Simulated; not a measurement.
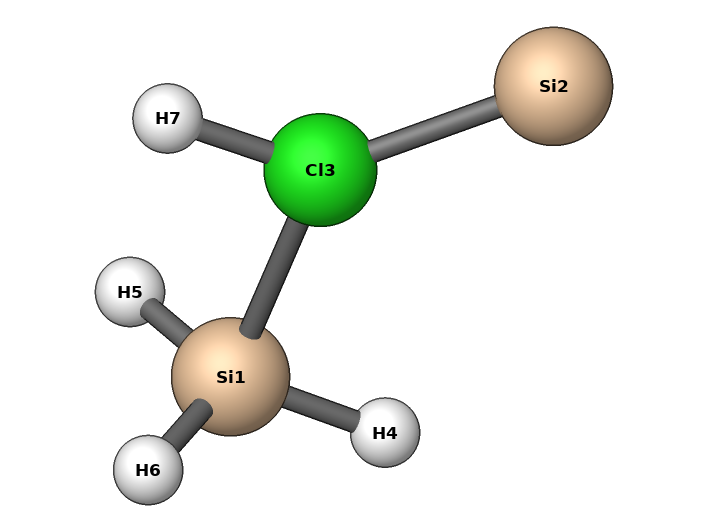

The questions are on Mulliken charges. State: charge +1, singlet. The geometry was computed by an optimisation with PBE0-D4/def2-TZVP. No frequency run is at hand to confirm it as a minimum. Level of theory: RKS PBE0-D4/def2-TZVP.

Question: Which atom carries the highest charge (most positive or least negative)?

Answer: Si2 (0.29 e).

Question: And the lowest?

Answer: Cl3 (0.03 e).

List the Mulliken charges.

| atom | value (e) |
| --- | --- |
| Si1 | 0.24 |
| Si2 | 0.29 |
| Cl3 | 0.03 |
| H4 | 0.09 |
| H5 | 0.10 |
| H6 | 0.10 |
| H7 | 0.17 |

Mulliken values depend strongly on the basis set and can even reverse the polarity of a bond.

The PBE0-D4/def2-TZVP run behind this (7 atoms in its input) took 25 s (wall time) on 2 threads of Arm Neoverse V2. The host was shared, so the time is rough. The program was a development build.
